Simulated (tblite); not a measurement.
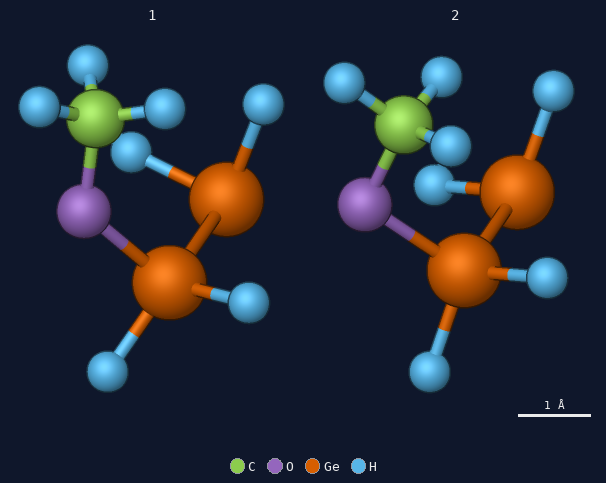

Two geometries of CH$_{7}$Ge$_{2}$O (multiplicity 2), drawn at one scale. One is the start of a relaxation, the other its converged end. A ball-and-stick model, seen from a free direction.

Level of theory: tblite 0.8.0, GFN2-xTB geometry optimisation, gas phase. 

**Which geometry has the lower energy?**

Structure 1 is the relaxed one. The atom that moves furthest after the best rigid fit is an H atom (0.75 Å). By element the largest moves are H 0.75 Å, O 0.33 Å, Ge 0.24 Å, C 0.15 Å. Some distances before and after: Ge–Ge 2.386 → 2.485 Å, Ge–O 1.820 → 1.771 Å, Ge–H 1.534 → 1.571 Å, Ge–H 1.550 → 1.578 Å. Among the angles between lasting bonds that change: C–O–Ge 106.8° → 128.0°, H–Ge–H 109.8° → 93.5°, Ge–Ge–H 109.1° → 122.1°. Among other motions, groups turn about C–O by about 20°. The energy falls by 44.1 kJ/mol in 122 geometry steps. Cost: 0.32 s on 1 thread of AMD EPYC 9B45 (shared host).
